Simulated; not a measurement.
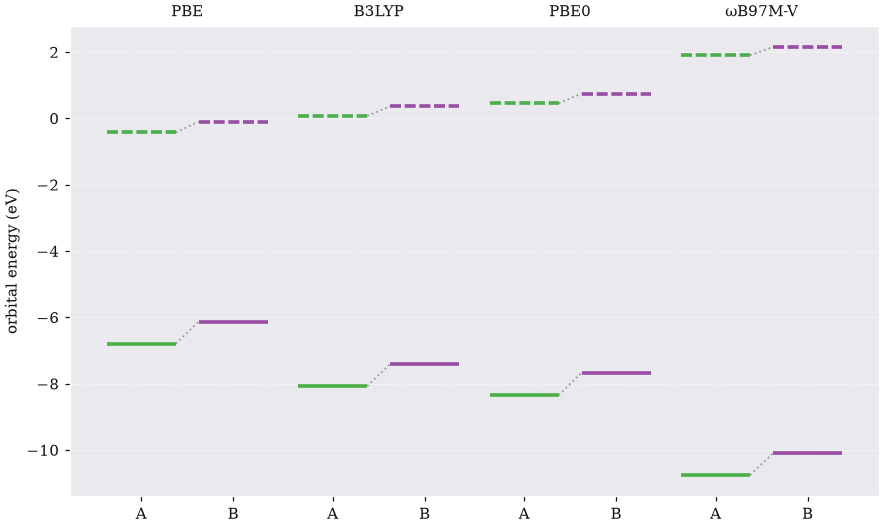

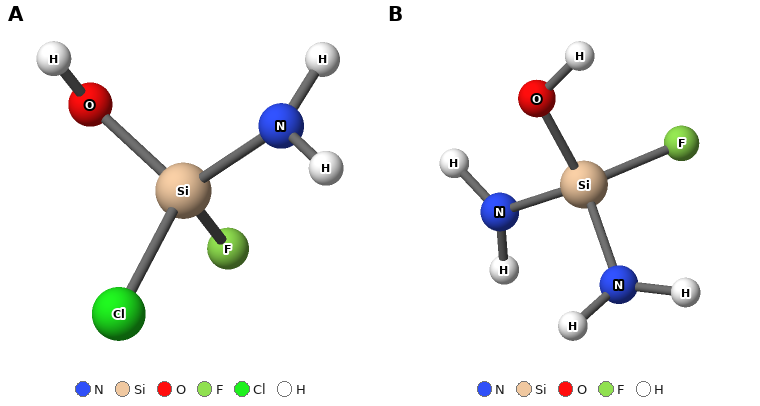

One change: A, SiNH₃OClF (SMILES N[Si@@](O)(F)Cl), becomes B, SiN₂H₅OF (SMILES N[Si](N)(O)F). Cl on Si is replaced by NH₂. HOMO (solid) and LUMO (dashed) computed in def2-TZVPP at PBE0-D4/def2-TZVP geometries, both minima by their frequencies, gas phase. Empty levels above zero depend strongly on the basis.

Question: What does the change do to HOMO and LUMO?

Answer: PBE: the HOMO rises by 0.66 eV, the LUMO rises by 0.32 eV, and the separation goes from 6.37 to 6.03 eV. B3LYP: the HOMO rises by 0.67 eV, the LUMO rises by 0.29 eV, and the separation goes from 8.15 to 7.77 eV. PBE0: the HOMO rises by 0.68 eV, the LUMO rises by 0.30 eV, and the separation goes from 8.80 to 8.41 eV. ωB97M-V: the HOMO rises by 0.66 eV, the LUMO rises by 0.25 eV, and the separation goes from 12.66 to 12.25 eV.

Question: Do the functionals agree on the effect?

Answer: They agree on the direction for both levels; the HOMO shift lies between 0.66 and 0.68 eV and the LUMO shift between 0.25 and 0.32 eV, while the separations themselves differ by up to 6.3 eV between functionals.
